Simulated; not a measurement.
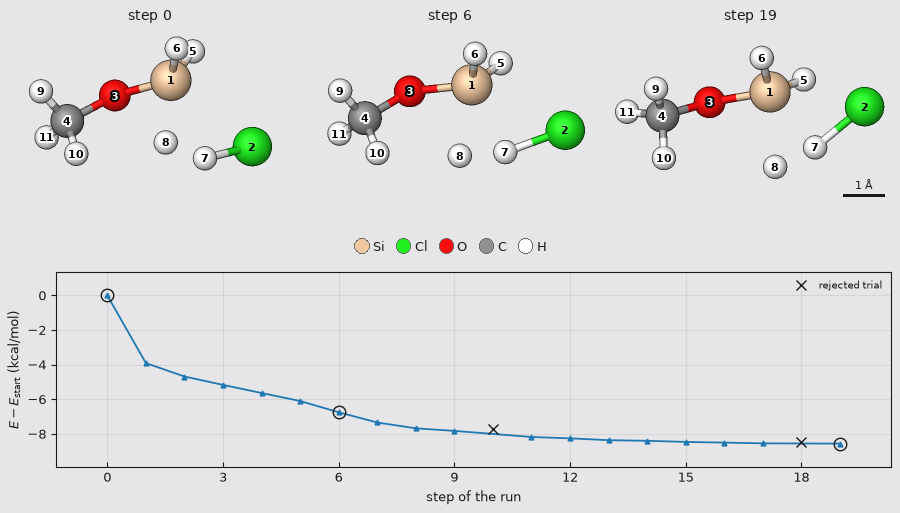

Frames of a constrained relaxation of CH$_{7}$ClOSi, marked on the history of the run. The picture is a ball-and-stick view, seen at a tilt.

The reaction that was planned forms Si1–H8, Cl2–H7 and breaks Si1–Cl2, H7–H8 (atoms numbered from 1 in input order).

Theory: RKS PBE0-D4/def2-SVP. (held fixed: the distance between atoms 1 (Si) and 8 (H), the distance between atoms 2 (Cl) and 7 (H), the distance between atoms 1 (Si) and 2 (Cl), the distance between atoms 7 (H) and 8 (H), counting from 1; force threshold 0.04 eV/Å; at most 150 steps)

Describe the path.

Answer. Cl2 moves most after the best rigid fit: 1.55 Å. Largest moves by element: Cl 1.55 Å, H 1.04 Å, Si 0.36 Å, O 0.28 Å, C 0.20 Å. Some distances before and after: Si1–H7 2.231 → 1.972 Å, Si1–O3 1.604 → 1.658 Å, Si1–H6 1.451 → 1.479 Å, C4–H10 1.093 → 1.106 Å. Bond angles that change, for instance: O3–Si1–H6 126.2° → 107.3°, H5–Si1–H6 111.0° → 127.6°, Si1–O3–C4 133.5° → 124.9°. Among other motions, groups turn about O3–C4 by about 35°. The energy falls by 8.56 kcal/mol in 17 accepted moves (19 points after the start). Largest force component left free by the constraints: 1.1 eV/Å at the start, 0.031 eV/Å at the end. The line search rejected the trial steps at points 10, 18 of the run, counted from 0. The forces were under the threshold at step 17 (counted from 0), but the run went on from there. From step 0 to 6: Cl2 moves most (0.81 Å), energy −6.75 kcal/mol. From step 6 to 19: Cl2 moves most (0.75 Å), energy −1.81 kcal/mol.

| step | E − E(0), kcal/mol | largest force component, eV/Å | note |
| --- | --- | --- | --- |
| 0 | 0.00 | 1.1125 |  |
| 1 | -3.91 | 0.5695 |  |
| 2 | -4.68 | 0.2913 |  |
| 3 | -5.17 | 0.1842 |  |
| 4 | -5.64 | 0.1832 |  |
| 5 | -6.10 | 0.2845 |  |
| 6 | -6.75 | 0.0853 |  |
| 7 | -7.34 | 0.1220 |  |
| 8 | -7.68 | 0.1566 |  |
| 9 | -7.83 | 0.2476 |  |
| 10 | -7.73 | 0.7924 | rejected |
| 11 | -8.18 | 0.1564 |  |
| 12 | -8.26 | 0.1178 |  |
| 13 | -8.36 | 0.0804 |  |
| 14 | -8.40 | 0.1127 |  |
| 15 | -8.46 | 0.1419 |  |
| 16 | -8.50 | 0.0617 |  |
| 17 | -8.54 | 0.0228 |  |
| 18 | -8.49 | 0.2033 | rejected |
| 19 | -8.56 | 0.0313 |  |

Time and hardware: the PBE0-D4/def2-SVP run behind this (11 atoms in its input) took 50 s of wall time on 4 threads of AMD EPYC 7R43. Launch command: `dft run in.yaml --threads 4 --pin off --events-out ev --progress --plain --max-ram 9574MiB`. The host was shared with other jobs. The program was a development build.
